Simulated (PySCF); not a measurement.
# AlBH11N3O4Si···NH3···NH3: what the fields show

The calculation's input:

```
{"job": {"kind": "inter", "xc": "PBE0", "basis": "def2-SVP", "disp": "d3bj", "pairs": true}, "charge": 0, "multiplicity": 1, "parts": [{"atoms": "0-18", "charge": -2, "multiplicity": 1}, {"atoms": "19-23", "charge": 1, "multiplicity": 1}, {"atoms": "24-28", "charge": 1, "multiplicity": 1}]}
O     -3.077637     1.336003     0.291116
B     -1.743427     0.868188     0.176041
O     -1.540520    -0.520055     0.878658
N     -0.682604     1.816858     0.705935
Si     0.976772     1.461646     0.712570
N      1.193790     0.053194    -0.346522
Al    -0.358872    -1.267725    -0.310442
O     -0.522296    -2.103286    -1.787098
O      0.340243    -2.425837     0.742091
N     -1.385807     0.353245    -1.216618
H     -3.262997     1.752758     1.129379
H     -1.841653    -0.641925     1.777034
H     -0.999553     2.707964     1.046326
H      1.501923     1.041324     2.024954
H      1.783731     2.546060     0.132231
H      1.263177     0.326363    -1.330506
H     -0.348015    -3.027626    -1.886472
H      0.478201    -2.647641     1.651855
H     -2.219364    -0.001933    -1.672169
N      1.077856     0.024285    -3.295645
H      0.456296    -0.704088    -2.945923
H      0.606486     0.479081    -4.068681
H     -0.968177     1.037765    -1.832936
H      1.896266    -0.437959    -3.673283
N      3.175118    -2.133647    -0.202343
H      3.808441    -2.597515     0.437955
H      3.395962    -2.459499    -1.135157
H      2.231908    -2.455888     0.008427
H      2.054198    -0.460480    -0.148382
```

Launched as:

```sh
OMP_NUM_THREADS=1 python cluster_run.py task.json out
```

Geometry: GFN2-xTB.

Theory: PBE0-D3(BJ)/def2-SVP, SCF density, gas phase in PySCF.

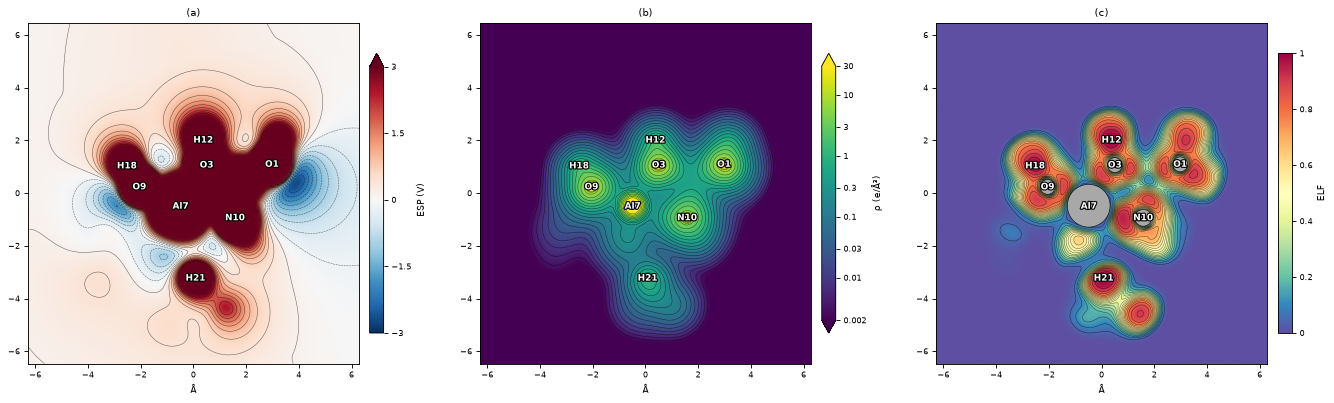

Figure 1. (a) molecular electrostatic potential; (b) total electron density; (c) ELF on the plane of atoms O3, Al7 and O9. Grey discs cover the atomic cores in the ELF map.

Question: Interpret the plot.

Answer: Atoms in the plane: O, Al, N and H. Al–O (1.71 Å): ρ is about 0.78 e/Å³ halfway; the ELF peaks at about 0.85 in the valence shell of O, 0.6 Å from its nucleus, and is about 0.40 at the midpoint. O–H (0.96 Å): the density is about 3.7 e/Å³ at the midpoint; the ELF climbs to about 1 towards the hydrogen, as it does in any bond to H (a covalent bond by its length). The ELF also peaks beside O9 and O1, away from the bonds: lone-pair regions. Outside the dense part of the complex the potential is most negative (−2.7 V) near O1.

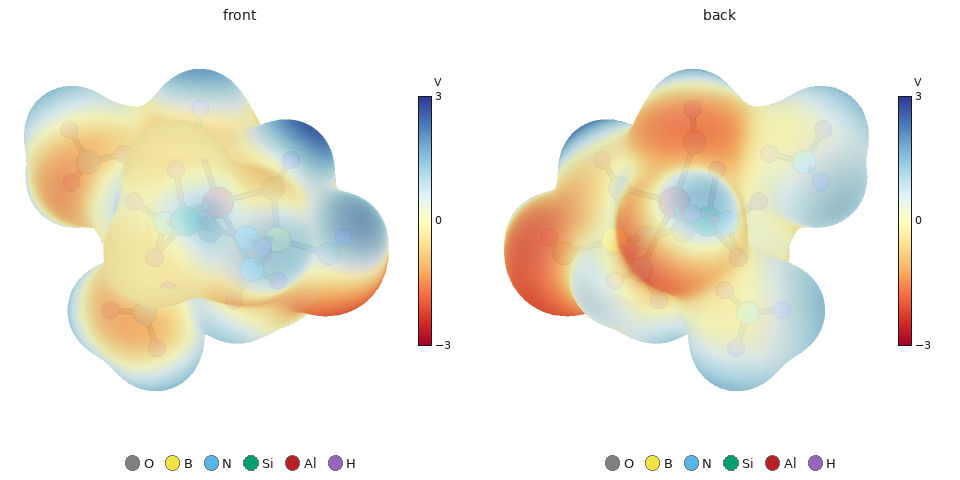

Figure 2. The molecular electrostatic potential painted on the density surface at 0.002 e/bohr³, seen from the front and from behind; red is negative and blue positive.

Question: Which sites attract a positive test charge, and which a negative one?

Answer: A positive charge is drawn to the negative regions and a negative charge to the positive ones. The most negative region (about −2.0 V) lies over O1, the most positive (about +2.4 V) over H12. O1 is a likely acceptor of a hydrogen bond.

The PySCF run behind this (29 atoms in its input) needed 4.2 min of wall time on one thread of Arm Neoverse V1, with a peak memory of 1.1 GiB. The host was shared with other jobs, which can slow a run.
